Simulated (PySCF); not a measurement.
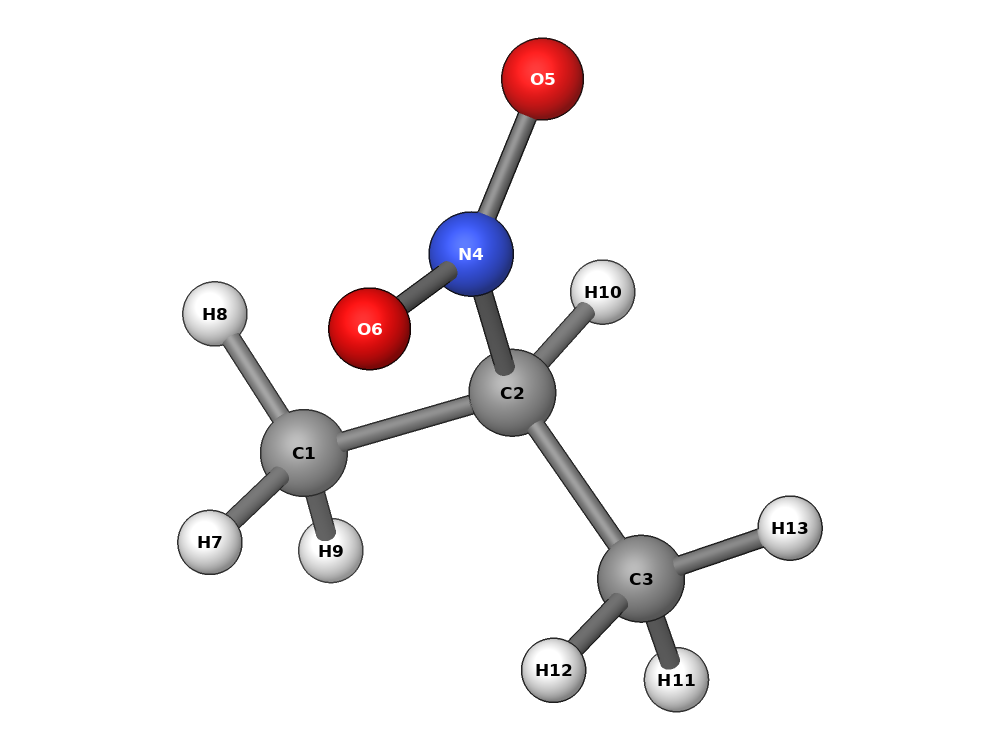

The geometry was computed by an optimisation with PBE0-D3(BJ)/def2-SVP. No frequency run is at hand to confirm it as a minimum. Method: delta-SCF UKS SCAN, pcX-2 on the ionised atom, pcseg-1 elsewhere, spin-free X2C (PySCF 2.14.0).

Give the core-electron binding energies (to vacuum) of C1 1s, C2 1s, N4 1s, O5 1s.

| atom | level | binding energy (eV) |
| --- | --- | --- |
| C1 | 1s | 291.4 |
| C2 | 1s | 292.4 |
| N4 | 1s | 411.7 |
| O5 | 1s | 538.9 |

Timing: the PySCF run behind this (13 atoms in its input) took 54 s of wall time on one thread (processor not recorded).
